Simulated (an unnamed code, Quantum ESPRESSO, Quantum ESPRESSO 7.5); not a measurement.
**honeycomb BAs, 2 layers, AB stacking in an electric field**

How does honeycomb BAs, 2 layers, AB stacking respond to a gate-like field without added charge?

Main program and level: Quantum ESPRESSO 7.5; plane-wave DFT, PBEsol, GBRV ultrasoft pseudopotentials (geometry and cross-check by the unnamed code with PAW datasets; geometry under PBE-D3(BJ)).

**1. Starting point**

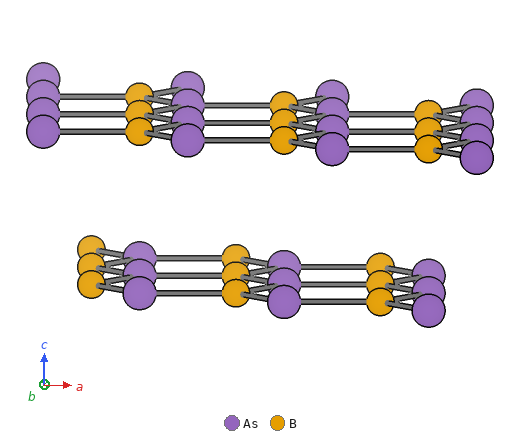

The cell as given, nearly edge on (arsenic purple, boron orange). 3×3×1 cells are drawn. Bonds to atoms that aren't drawn are left out. Some periodic images of atoms are drawn too.

The cell holds 4 atoms: 2 As and 2 B. Cell: a = 3.390 Å, b = 3.390 Å, c = 20.300 Å, α = 90.0°, β = 90.0°, γ = 120.0°. It derives from BAs. Vacuum lies along c.

Structure file:

```cif
data_structure
_symmetry_space_group_name_H-M 'P 1'
_symmetry_Int_Tables_number 1
_cell_length_a 3.3900
_cell_length_b 3.3900
_cell_length_c 20.3000
_cell_angle_alpha 90.000
_cell_angle_beta 90.000
_cell_angle_gamma 120.000
_cell_volume 202.03
loop_
_atom_site_label
_atom_site_type_symbol
_atom_site_fract_x
_atom_site_fract_y
_atom_site_fract_z
_atom_site_occupancy
As1 As 0.66667 0.33333 0.41872 1
B2 B 0.33333 0.66667 0.41872 1
As3 As 0.00000 0.00000 0.58128 1
B4 B 0.66667 0.33333 0.58128 1
```

This sheet is a model structure: its symmetry is held, and its stability is not tested here.

**2. Geometry from the unnamed code**

A relaxation in the unnamed code fixes the structure of this slab for the runs on it.

The input, input.yaml:

```yaml
crystal:
  lattice:
    - [3.39, 0.0, 0.0]
    - [-1.695, 2.9358261188, 0.0]
    - [0.0, 0.0, 20.3]
  atoms:
    - { symbol: As, position: [0.6666666667, 0.3333333333, 0.4187192118] }
    - { symbol: B, position: [0.3333333333, 0.6666666667, 0.4187192118] }
    - { symbol: As, position: [0.0, 0.0, 0.5812807882] }
    - { symbol: B, position: [0.6666666667, 0.3333333333, 0.5812807882] }
kpoints:
  mp_grid: { grid: [12, 12, 1] }
hamiltonian:
  xc: pbe
  dispersion: d3bj
scf:
  occupations: { method: fermi_dirac, width: 0.05 }
  convergence: { dr2_threshold: 1.0e-08 }
efield:
  axis: 3
  dipole_correction: true
  ramp_position: 0.97
  ramp_width: 0.04
relax:
  f_tol: 0.01
  cell: { fix: [c, alpha, beta] }
output:
  write_potential: true
  write_density: true
  volumetric_format: npy
```

The run is started by

```sh
$ dft run input.yaml --threads 4 --pin off --max-ram 8192MiB --backend cpu --events-out ev --progress --plain --runs-dir out
```

Numbers of over 12 decimals in the logs are rounded to 6 here.

What it wrote:

```text
Warning: relax.cell: scf.convergence.dr2_threshold = 1e-8 eV is looser than the 4e-10 eV advised for a relaxation that steers and ends on the stress (1e-10 eV for each atom of the cell: 4). What an SCF threshold leaves in a stress goes as its square root, and in the free energy as the threshold itself, and one threshold admits the most on a small cell: [figures from the program's tests cut] Set scf.convergence.dr2_threshold to 4e-10 eV or tighter. The threshold is an SCF's pass mark: one that does not reach it within its budget of iterations ends unconverged, or closes short of it on a stop that the run arms, and scf.convergence.dr2_threshold's page says what that costs each kind of run
Engine: dft, aarch64-unknown-linux-gnu
Pseudopotentials: kind: paw
Pseudopotential: As, paw, valence charge 15, recommended cutoff 420 eV (normal), As.paw
Pseudopotential: B, paw, valence charge 3, recommended cutoff 420 eV (normal), B.paw
Functional definition: PBE
  parameter kappa = 0.804
  parameter beta = 0.066725
  exchange = pbe_x(kappa = kappa, mu = beta*pi^2/3)
  correlation = pbe_c(beta = beta)
Crystal: 4 atoms, lattice volume = 202.035 Å³
Basis set: ecut = 420 eV, 3979 PW (Γ), exchange–correlation on 48×48×288 points (8 copies of the dense FFT grid, shifted against one another)
Bands: 22, of which v1, the nominal top of the filled ones, is band 18 counted from 1 (17 counted from 0)
Symmetry: 6 space group operations
Space group: P3m1 (ITA 156), of the structure as read, at distance tolerance 5.9e-5 Å
k-points: 19 of 144 (time reversal used)
Non-local potential: As, projectors of the file, l = 0: 2, l = 1: 2, l = 2: 3, l = 3: 1
Non-local potential: B, projectors of the file, l = 0: 2, l = 1: 2, l = 2: 1
PAW form: soft (Blöchl's): semilocal exchange-correlation on the pseudo side does not see the compensation charge
PAW one-centre angular grid: As, 590 points (default); XC on 64 Gauss nodes
PAW one-centre angular grid: B, 110 points (default); XC on 64 Gauss nodes
Initial density: superposition of atomic densities (neutral atoms: chi_scale 0, normalization atom), corrected by the library's trained network
Initial wavefunctions: pseudopotential atomic-orbital guess
Functional: x = pbe(κ = 0.804, μ = 0.219515), c = pbe(β = 0.066725)
SCF iter   1: F=—  HF=-10023.360423 eV  |F-HF|=—  |Δ(HF+E_count)|=         —  Δρ=2.16e-3  dr2=1.76e-2  ethr=1.77e-3  p=0.000 e·Å  D=1.31e-4 V/Å  ΔV_dip=-0.00 eV  dr2_dipole=2.52e-3  V_vac-E_F(+/−)=4.62/4.63 eV  ⟨swp⟩=6.5  Hψ=2123  notcnv=0
efield: sawtooth ramp at fractional position 0.9700 (set: `efield.ramp_position`, or a place that a band, a saddle search or an elastic batch's reference lends), width 0.0400; the density the first Hamiltonian is built on has a dipole p = 0.000 e·Å; the dipole correction subtracts the counter field D = 1.31e-4 V/Å, which shifts the + side's vacuum level by -0.00 eV against the − side's; the planar-averaged density in the ramp window peaks in size at 2.7e-5 e/Å³
preconditioner: auto → none  [insulator: Δε(μ)=0.708 eV  Ē_g=9.526 eV  σ=0.050 eV  W_gap=1.00  n_scr=12 (ndim 8)  ℏωp=10.4 eV  f_vac=0.642  D(μ)=0.00/eV (n_scr^D=0)  ε∞_Penn≈2.2]
SCF iter   2: F=—  HF=-10023.365857 eV  |F-HF|=—  |Δ(HF+E_count)|=   5.43e-3  Δρ=1.29e-3  dr2=3.52e-2  ethr=4.88e-5  p=-0.037 e·Å  D=-3.35e-2 V/Å  ΔV_dip=0.68 eV  dr2_dipole=1.35e-2  V_vac-E_F(+/−)=5.06/4.38 eV  ⟨swp⟩=2.8  Hψ=807  notcnv=0
SCF iter   3: F=—  HF=-10023.360659 eV  |F-HF|=—  |Δ(HF+E_count)|=   5.20e-3  Δρ=7.16e-4  dr2=7.87e-3  ethr=4.88e-5  p=0.000 e·Å  D=4.21e-4 V/Å  ΔV_dip=-0.01 eV  dr2_dipole=2.89e-3  V_vac-E_F(+/−)=4.66/4.67 eV  ⟨swp⟩=2.9  Hψ=736  notcnv=0
SCF iter   4: F=—  HF=-10023.359396 eV  |F-HF|=—  |Δ(HF+E_count)|=   1.26e-3  Δρ=3.26e-4  dr2=4.62e-4  ethr=2.19e-5  p=-0.009 e·Å  D=-8.28e-3 V/Å  ΔV_dip=0.17 eV  dr2_dipole=1.03e-4  V_vac-E_F(+/−)=4.76/4.59 eV  ⟨swp⟩=1.4  Hψ=580  notcnv=0
SCF iter   5: F=—  HF=-10023.359494 eV  |F-HF|=—  |Δ(HF+E_count)|=   9.79e-5  Δρ=1.25e-4  dr2=5.84e-5  ethr=1.28e-6  p=-0.011 e·Å  D=-9.85e-3 V/Å  ΔV_dip=0.20 eV  dr2_dipole=2.14e-6  V_vac-E_F(+/−)=4.80/4.60 eV  ⟨swp⟩=2.0  Hψ=523  notcnv=0
SCF iter   6: F=—  HF=-10023.359503 eV  |F-HF|=—  |Δ(HF+E_count)|=   9.52e-6  Δρ=3.31e-5  dr2=1.35e-6  ethr=1.62e-7  p=-0.011 e·Å  D=-1.02e-2 V/Å  ΔV_dip=0.21 eV  dr2_dipole=3.80e-8  V_vac-E_F(+/−)=4.80/4.59 eV  ⟨swp⟩=2.0  Hψ=519  notcnv=0
SCF iter   7: F=—  HF=-10023.359509 eV  |F-HF|=—  |Δ(HF+E_count)|=   5.40e-6  Δρ=1.11e-5  dr2=2.32e-7  ethr=3.74e-9  p=-0.011 e·Å  D=-1.01e-2 V/Å  ΔV_dip=0.20 eV  dr2_dipole=5.67e-9  V_vac-E_F(+/−)=4.80/4.59 eV  ⟨swp⟩=2.8  Hψ=932  notcnv=0
SCF iter   8: F=—  HF=-10023.359509 eV  |F-HF|=—  |Δ(HF+E_count)|=   3.76e-7  Δρ=3.44e-6  dr2=1.51e-8  ethr=6.44e-10  p=-0.011 e·Å  D=-1.01e-2 V/Å  ΔV_dip=0.20 eV  dr2_dipole=8.59e-10  V_vac-E_F(+/−)=4.80/4.59 eV  ⟨swp⟩=2.0  Hψ=566  notcnv=0
SCF iter   9: F=-10023.359509 eV  HF=-10023.359509 eV  |F-HF|=4.95e-9  |Δ(HF+E_count)|=   9.14e-9  Δρ=7.12e-7  dr2=6.59e-10  ethr=2.78e-11  p=-0.011 e·Å  D=-1.01e-2 V/Å  ΔV_dip=0.20 eV  dr2_dipole=1.54e-12  V_vac-E_F(+/−)=4.80/4.59 eV  ⟨swp⟩=8.3  Hψ=2498  notcnv=0
SCF 1 converged in 9 iterations: F = -10023.359509 eV  dr2 = 6.59e-10
  greatest PAW one-centre occupation: 0.999 electrons in one spin orbital (limit 2), on the As atom at site 0 (counted from 0), in its partial waves of l = 2
relax step   1: F+E_penalty+E_count = -10023.35950910 eV  Δ(F+E_penalty+E_count) = +0.000e0 eV  max|allowed force component| = 2.531e-1 eV/Å  Δτ_max = 0.0000 Å  P = -0.371 GPa  Ω = 202.035 Å³  fix = [c, alpha, beta]  reactions: c +0.645 GPa  (9 SCF iters, accepted)
Crystal: 4 atoms, lattice volume = 200.689 Å³
Basis set: ecut = 420 eV, 3919 PW (Γ), exchange–correlation on 48×48×288 points (8 copies of the dense FFT grid, shifted against one another)
Initial density: handed on by an earlier stage of this run
Initial wavefunctions: those handed on with the density
iter 1 solved again at ethr=7.77e-4 eV; its pass at ethr=3.10e-3 eV (dr2=2.80e-1 eV) is discarded
SCF iter   1: F=—  HF=-10023.459427 eV  |F-HF|=—  |Δ(HF+E_count)|=         —  Δρ=1.09e-2  dr2=2.88e-1  ethr=7.77e-4  p=-0.011 e·Å  D=-1.01e-2 V/Å  ΔV_dip=0.20 eV  dr2_dipole=4.22e-4  V_vac-E_F(+/−)=4.77/4.57 eV  ⟨swp⟩=1.0  Hψ=2570  notcnv=0
[...]
SCF iter   3: F=—  HF=-10023.404416 eV  |F-HF|=—  |Δ(HF+E_count)|=   2.41e-4  Δρ=3.00e-4  dr2=4.17e-4  ethr=4.23e-6  p=-0.009 e·Å  D=-7.87e-3 V/Å  ΔV_dip=0.16 eV  dr2_dipole=1.36e-4  V_vac-E_F(+/−)=4.69/4.53 eV  ⟨swp⟩=2.0  Hψ=509  notcnv=0
SCF iter   4: F=—  HF=-10023.404355 eV  |F-HF|=—  |Δ(HF+E_count)|=   6.10e-5  Δρ=1.71e-4  dr2=7.03e-5  ethr=1.16e-6  p=-0.005 e·Å  D=-4.65e-3 V/Å  ΔV_dip=0.09 eV  dr2_dipole=4.55e-6  V_vac-E_F(+/−)=4.66/4.56 eV  ⟨swp⟩=2.0  Hψ=503  notcnv=0
SCF iter   5: F=—  HF=-10023.404351 eV  |F-HF|=—  |Δ(HF+E_count)|=   3.80e-6  Δρ=7.42e-5  dr2=5.38e-6  ethr=1.95e-7  p=-0.006 e·Å  D=-5.18e-3 V/Å  ΔV_dip=0.11 eV  dr2_dipole=6.45e-9  V_vac-E_F(+/−)=4.66/4.55 eV  ⟨swp⟩=2.0  Hψ=500  notcnv=0
SCF iter   6: F=—  HF=-10023.404358 eV  |F-HF|=—  |Δ(HF+E_count)|=   6.52e-6  Δρ=2.79e-5  dr2=7.16e-7  ethr=1.49e-8  p=-0.006 e·Å  D=-5.21e-3 V/Å  ΔV_dip=0.11 eV  dr2_dipole=1.59e-9  V_vac-E_F(+/−)=4.66/4.55 eV  ⟨swp⟩=2.1  Hψ=572  notcnv=0
SCF iter   7: F=—  HF=-10023.404359 eV  |F-HF|=—  |Δ(HF+E_count)|=   7.83e-7  Δρ=5.78e-6  dr2=3.34e-8  ethr=1.99e-9  p=-0.006 e·Å  D=-5.22e-3 V/Å  ΔV_dip=0.11 eV  dr2_dipole=9.68e-11  V_vac-E_F(+/−)=4.66/4.55 eV  ⟨swp⟩=2.3  Hψ=595  notcnv=0
SCF iter   8: F=-10023.404359 eV  HF=-10023.404359 eV  |F-HF|=4.00e-10  |Δ(HF+E_count)|=   3.69e-8  Δρ=9.76e-7  dr2=9.43e-10  ethr=2.78e-11  p=-0.006 e·Å  D=-5.22e-3 V/Å  ΔV_dip=0.11 eV  dr2_dipole=3.23e-12  V_vac-E_F(+/−)=4.66/4.55 eV  ⟨swp⟩=8.3  Hψ=2510  notcnv=0
SCF 3 converged in 8 iterations: F = -10023.404359 eV  dr2 = 9.43e-10
relax step   3: F+E_penalty+E_count = -10023.40435855 eV  Δ(F+E_penalty+E_count) = -1.904e-3 eV  max|allowed force component| = 5.128e-3 eV/Å  Δτ_max = 0.0306 Å  P = +0.015 GPa  Ω = 199.727 Å³  energy of the carried Pulay correction = +3.993e-4 eV  fix = [c, alpha, beta]  reactions: c -0.019 GPa  (8 SCF iters, accepted)
Initial wavefunctions: pseudopotential atomic-orbital guess (no wavefunctions were taken with the density)
iter 1 solved again at ethr=1.06e-7 eV; its pass at ethr=3.10e-3 eV (dr2=3.81e-5 eV) is discarded
SCF iter   1: F=—  HF=-10023.403979 eV  |F-HF|=—  |Δ(HF+E_count)|=         —  Δρ=1.08e-5  dr2=2.63e-8  ethr=1.06e-7  p=-0.006 e·Å  D=-5.22e-3 V/Å  ΔV_dip=0.11 eV  dr2_dipole=2.25e-14  V_vac-E_F(+/−)=4.66/4.55 eV  ⟨swp⟩=4.6  Hψ=3571  notcnv=0
efield: sawtooth ramp at fractional position 0.9700 (set: `efield.ramp_position`, or a place that a band, a saddle search or an elastic batch's reference lends), width 0.0400; the density the first Hamiltonian is built on has a dipole p = -0.006 e·Å; the dipole correction subtracts the counter field D = -5.22e-3 V/Å, which shifts the + side's vacuum level by +0.11 eV against the − side's; the planar-averaged density in the ramp window peaks in size at 5.8e-7 e/Å³
preconditioner: auto → none  [insulator: Δε(μ)=0.651 eV  Ē_g=9.607 eV  σ=0.050 eV  W_gap=1.00  n_scr=12 (ndim 8)  ℏωp=10.5 eV  f_vac=0.623  D(μ)=0.00/eV (n_scr^D=0)  ε∞_Penn≈2.2]
SCF iter   2: F=—  HF=-10023.403985 eV  |F-HF|=—  |Δ(HF+E_count)|=   6.13e-6  Δρ=5.67e-6  dr2=9.66e-9  ethr=2.78e-11  p=-0.006 e·Å  D=-5.22e-3 V/Å  ΔV_dip=0.11 eV  dr2_dipole=1.65e-11  V_vac-E_F(+/−)=4.66/4.55 eV  ⟨swp⟩=8.7  Hψ=3128  notcnv=0
SCF iter   3: F=-10023.403986 eV  HF=-10023.403986 eV  |F-HF|=2.89e-9  |Δ(HF+E_count)|=   4.93e-8  Δρ=1.85e-6  dr2=2.60e-9  ethr=2.68e-11  p=-0.006 e·Å  D=-5.21e-3 V/Å  ΔV_dip=0.11 eV  dr2_dipole=2.28e-10  V_vac-E_F(+/−)=4.66/4.55 eV  ⟨swp⟩=6.0  Hψ=2521  notcnv=0
SCF 4 converged in 3 iterations: F = -10023.403986 eV  dr2 = 2.60e-9
relax step   4: F+E_penalty+E_count = -10023.40398554 eV  Δ(F+E_penalty+E_count) = +3.730e-4 eV  max|allowed force component| = 5.130e-3 eV/Å  Δτ_max = 0.0000 Å  P = +0.013 GPa  Ω = 199.727 Å³  fix = [c, alpha, beta]  reactions: c -0.020 GPa  stress off target by 2.90e-2 GPa on what of the cell is left free  SCF on the basis re-selected at this cell (its energy is not comparable with the rows above)  (3 SCF iters)
basis re-selected at this cell: Δ(F+E_penalty+E_count) = +3.730e-4 eV, ΔP = -0.002 GPa vs the last step (what re-selecting the basis moved, of the pressure what is left beyond the Pulay correction that the steps carried, after the strain that the cell walked since its last selection, with what the two solves' SCF thresholds leave and, on support functions, any second-order correction that the steps lacked; it is no m [...]
WARN: The output density's exchange-correlation potential varies sharply where the density is thin. Do not read a vacuum level from v_tot or v_xc, or from such a field of the output density. On a cell that repeats whose density bears no net charge and no dipole along the vacuum's axis use v_es (v_loc + v_h of the components); under efield.dipole_correction with no amplitude use v_es + v_field, which holds any externa [...]
SCF converged after 3 iterations
Free energy (F): -10023.403986 eV
Harris-Foulkes:  -10023.403986 eV  (|F-HF|=2.89e-9)
Internal energy: -10023.403950 eV  (E = F + TS)
E sigma→0 (E₀):  -10023.403968 eV
Entropy (-TS):   -0.000035 eV (-0.009 meV/atom)
Fermi energy:    -0.320994 eV
Dipole field:    D = -0.005233 V/Å  (p = -0.005776 e·Å, saw-weighted, corrected)
Work function:   Φ+ = 4.6607 eV   Φ− = 4.5545 eV
Levels:          The Fermi level and band energies are counted from a zero that moves with the ramp; work functions are not
--- Per-component energies (eV) ---
  E_band       = -830.691201
  E_kinetic    = 299.693538
  E_local      = -22825.119270  (includes V_loc(G=0)·N_el)
  E_nonlocal   = -1315.084452
  E_hartree    = 11393.287153
  E_xc         = -219.949444
  E_vxc        = -231.229444  (∫ρ·V_xc dr)
  E_paw        = -3830.298334  (= ΣΔE_a)
  E_vpaw       = 454.433860  (= ΣTr[D̂ρ^β])
  E_aug_tail   = 0.000008  (compensation charges beyond the density's cutoff)
  E_efield     = 0.000015  (sawtooth field / dipole correction)
  E_vefield    = 0.041397  (∫n·V_field dr)
  E_ewald      = 6474.817765
  E_disp       = -0.750929  (pairwise vdW)
  E_smearing   = -0.000035  (= −TS)
  E_closure    = 0.000000  (closes the sum)
  Σ components = -10023.403986   (vs F -10023.403986, Δ=0.00e0)
--- Forces (eV/Å), atoms counted from 1 ---
  atom   1  As    -0.00000000     0.00000000     0.00096160
  atom   2  B      0.00000000    -0.00000000     0.00438166
  atom   3  As    -0.00000000     0.00000000    -0.00512622
  atom   4  B      0.00000000    -0.00000000    -0.00020100
  max |Σ_I F_I| component: 1.60e-5 eV/Å
--- Stress (GPa, compression-positive) ---
        0.029032      -0.000000       0.000000
       -0.000000       0.029032       0.000000
        0.000000       0.000000      -0.020002
  P = ⅓ Tr σ = 0.0127 GPa (0.127 kbar)
--- Band table (eV; the first three rows and the last of 19) ---
  k-point 0: bands = [... 14 lower, -2.2308, -2.2308, -2.0978, -2.0978, 3.0388, 3.1412, 3.3653, 3.7436]
  k-point 1: bands = [... 14 lower, -2.8727, -2.7268, -2.4476, -2.3066, 3.1666, 3.2731, 3.4821, 3.8549]
  k-point 2: bands = [... 14 lower, -4.0985, -3.4621, -2.9465, -2.7932, 2.9283, 3.1741, 3.5586, 4.1866]
  k-point 18: bands = [... 14 lower, -6.7475, -6.6146, -1.0766, -0.6505, 0.0002, 0.5139, 5.4853, 5.8772]
--- Relaxed structure (3 steps of the walk, 3 accepted, 1 SCFs on fresh bases) ---
  F+E_penalty+E_count = -10023.40398554 eV   max|allowed force component| = 5.130e-3 eV/Å   (the final SCF, on the basis selected at the relaxed cell)
  cell:  # Å, volume = 199.7271 Å³
    - [3.370584, -1.4370453536784968e-18, 0]
    - [-1.685292, 2.919012, 0]
    - [0, 0, 20.3]
  atoms:
    - { symbol: As, position: [0.666667, 0.333333, 0.411854] }
    - { symbol: B, position: [0.333333, 0.666667, 0.409337] }
    - { symbol: As, position: [1.3217652086348187e-17, -9.251858538489118e-17, 0.590598] }
    - { symbol: B, position: [0.666667, 0.333333, 0.588210] }
```

It took 8 s on 4 threads of Arm Neoverse V1, shared host; peak memory 0.48 GiB; 30 s of CPU time.

The steps of the relaxation:

```
step  energy less that of the first step (eV)  largest force component (eV/Å)  pressure (GPa)  volume (Å³)
   1                                   0.0000                          0.2531           -0.37       202.03
   2                                  -0.0429                          0.0416           -0.24       200.69
   3                                  -0.0449                          0.0051            0.01       199.73
  4*                                  -0.0445                          0.0051            0.01       199.73
```

Relaxation steps marked * repeat the geometry before them on a plane-wave basis chosen anew for their cell, so energy and pressure can jump there.

Forces are held to the 6 operations that the run works with; a distortion that breaks them can't arise in this run.

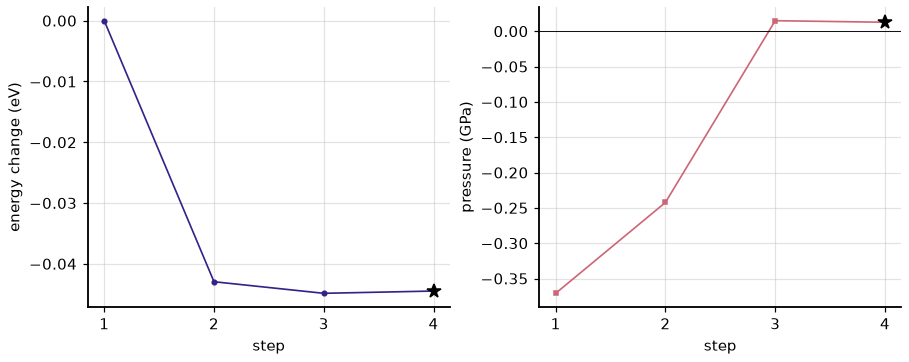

Energy and pressure along the relaxation. Stars mark steps on a basis chosen anew.

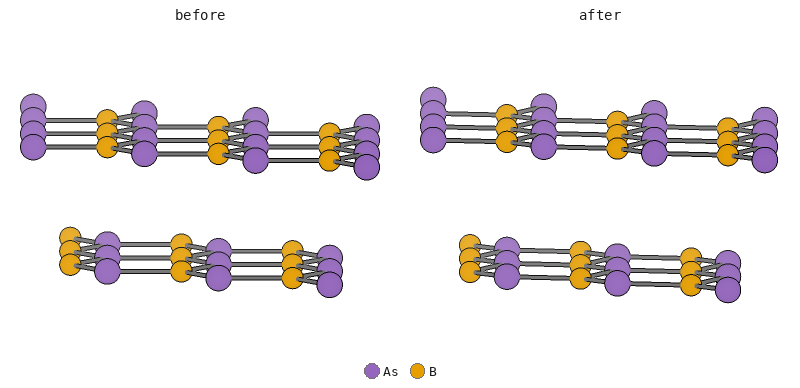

Before and after, at one scale. Bonds to atoms that aren't drawn are left out.

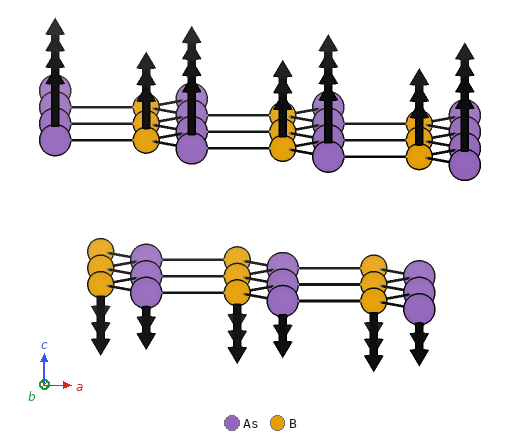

Displacements in the relaxation, exaggerated, measured against the changing cell; the longest in the cell stands for 0.19 Å. Bonds to atoms that aren't drawn are left out. 3×3×1 cells are drawn. Some periodic images of atoms are drawn too.

```
cell as run  before  after  change
      a (Å)   3.390  3.371  -0.6 %
      b (Å)   3.390  3.371  -0.6 %
```

The atoms that moved most (Å, along periodic axes as changes of fractional coordinates times the final cell, across vacuum about the mean position):

```
atom     dx     dy      dz  length
  B2  0.000  0.000  -0.190   0.190
 As3  0.000  0.000   0.189   0.189
  B4  0.000  0.000   0.141   0.141
 As1  0.000  0.000  -0.139   0.139
```

Final coordinates:

```xyz
4
Lattice="3.3706 0.0000 0.0000 -1.6853 2.9190 0.0000 0.0000 0.0000 20.3000" Properties=species:S:1:pos:R:3
As    1.6853    0.9730    8.3606
B     0.0000    1.9460    8.3095
As    0.0000    0.0000   11.9891
B     1.6853    0.9730   11.9407
```

Numbers from this step:

```
free energy                                                      : -10023.4040 eV
Fermi energy                                                     : -0.3210 eV
gap by band count                                                : 0.6507 eV
symmetry operations                                              : 6
dipole along the normal                                          : -0.005776 e·Å
vacuum level at the upper face over a Fermi level inside the gap : 4.661 eV
vacuum level at the lower face over a Fermi level inside the gap : 4.554 eV
```

(Part 1 of 6 ends here.)

[Logs are printed without paths, hosts, clocks, repeated set-up lines and the standing remarks that a program may print on its own settings, such as how far it seeks lower states.]

[Hosts, paths, dates, database ids (printed as entryN), source tags and the programs' standing remarks are cut or masked in the printed files.]

[Maps of the electrostatic potential energy from the unnamed code leave out the sawtooth potential of an applied field or a dipole correction, so their vacuum need not be flat; planar profiles and work functions include it.]
